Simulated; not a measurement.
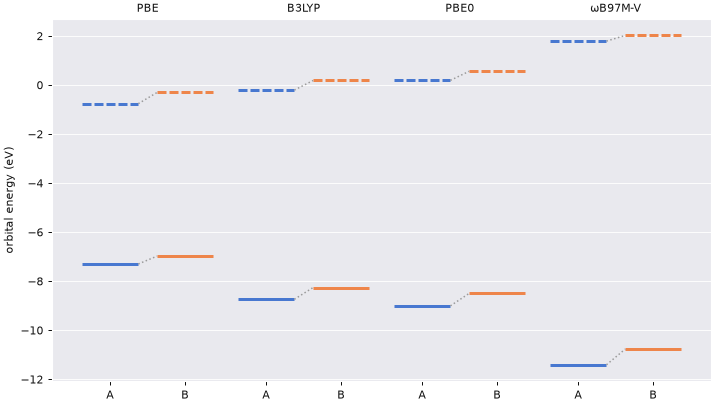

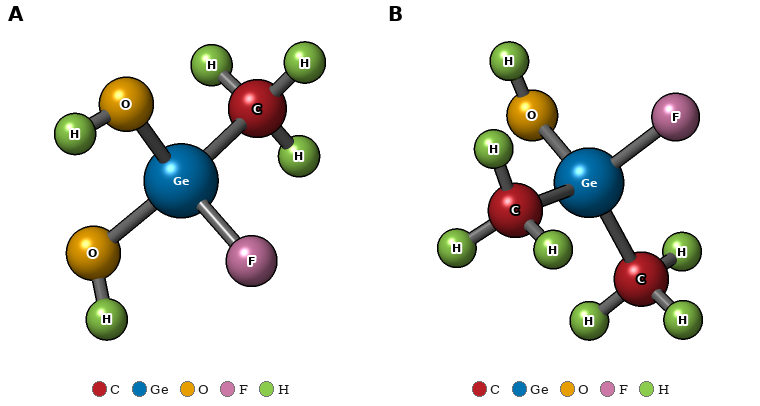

One change: A, CH₅FGeO₂ (SMILES [CH3][Ge]([OH])([OH])[F]), becomes B, C₂H₇FGeO (SMILES [CH3][Ge]([CH3])([OH])[F]). OH on Ge is replaced by CH₃. HOMO (solid) and LUMO (dashed) computed in def2-TZVPP at PBE0-D4/def2-TZVP geometries, both minima by their frequencies, gas phase. Empty levels above zero depend strongly on the basis.

What does the change do to HOMO and LUMO?

Answer. PBE: the HOMO rises by 0.32 eV, the LUMO rises by 0.46 eV, and the separation goes from 6.54 to 6.67 eV. B3LYP: the HOMO rises by 0.48 eV, the LUMO rises by 0.39 eV, and the separation goes from 8.53 to 8.44 eV. PBE0: the HOMO rises by 0.51 eV, the LUMO rises by 0.37 eV, and the separation goes from 9.19 to 9.06 eV. ωB97M-V: the HOMO rises by 0.64 eV, the LUMO rises by 0.23 eV, and the separation goes from 13.20 to 12.79 eV.

Do the functionals agree on the effect?

Answer. They agree on the direction for both levels; the HOMO shift lies between 0.32 and 0.64 eV and the LUMO shift between 0.23 and 0.46 eV, while the separations themselves differ by up to 6.7 eV between functionals.
